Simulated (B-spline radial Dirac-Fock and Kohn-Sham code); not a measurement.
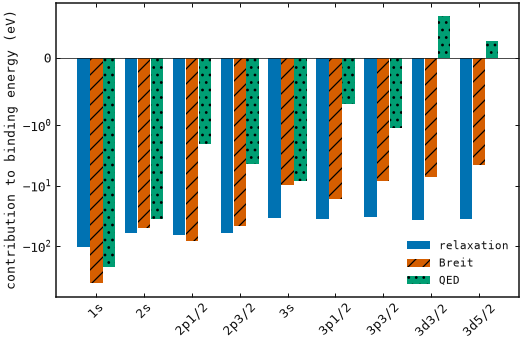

Bars give the relaxation, Breit and QED contributions (eV) to the binding energies of the deepest subshells, counted from the Koopmans value, on an axis that is logarithmic beyond ±1 eV. The figure is for atomic Ra. Level of theory: Dirac–Fock ΔSCF (average of configuration, Fermi nucleus, Breit and QED terms, no correlation); calculated with a B-spline radial atomic code.

### For which subshell is the relaxation energy largest in size?

1s, −101 eV.

### Which correction is largest for 1s?

Breit, −411 eV.

### How does the QED term of 2p1/2 compare with that of 1s?

−2.0 eV against −219 eV; the QED terms are weighted to the region near the nucleus, where s electrons have the most density.
